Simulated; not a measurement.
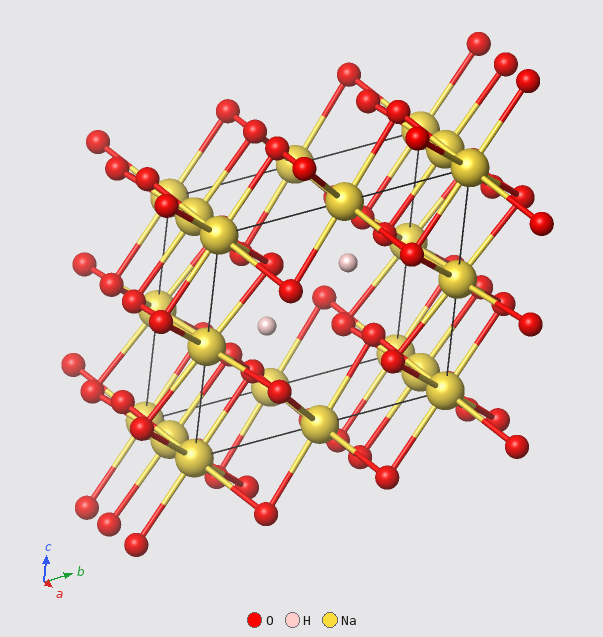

Ball-and-stick model, viewed slightly off an axis. The frame is the simulation cell; atoms at its boundary are shown with their periodic copies. Periodic images bonded to atoms of the box are shown as well.

```
CELL_PARAMETERS angstrom
0.00000 4.37766 4.37766
4.37766 0.00000 4.37766
4.37766 4.37766 0.00000
ATOMIC_POSITIONS crystal
O 0.26225 0.26225 0.26225
O 0.28674 0.73775 0.73775
O 0.26225 0.26225 0.71326
O 0.73775 0.28674 0.73775
O 0.71326 0.26225 0.26225
O 0.73775 0.73775 0.73775
O 0.26225 0.71326 0.26225
O 0.73775 0.73775 0.28674
H 0.37500 0.37500 0.37500
H 0.62500 0.62500 0.62500
Na 0.00000 0.00000 0.00000
Na 0.50000 0.00000 0.00000
Na 0.00000 0.00000 0.50000
Na 0.00000 0.50000 0.00000
```

Method used: DFT, PAW plane waves, PBE. It ran with wavefunction cutoff 420 eV, Brillouin-zone sampling on a 7×7×7 mesh, Methfessel-Paxton smearing of 0.28 eV, no spin polarisation.

### How are the electrons shared out in a Bader analysis?

Na +0.84 e; H +0.56 e; O -0.56 e.

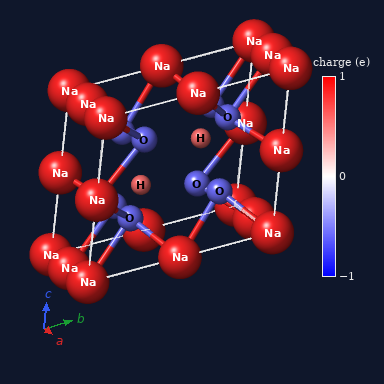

The atoms coloured by those charges.

The structure is a generated cell, made by putting these elements into a known structure type (the compound may or may not exist in this form); no relaxation was done. The program was used for an electronic-structure calculation on it.

At this level of theory the cell isn't at rest (force components up to 0.9 eV/Å), so its distances can differ from those at equilibrium, the more so the softer the solid.

Timing: the run behind this (14 atoms in its input) took 64 s on one thread (processor not recorded). The program was a development build.
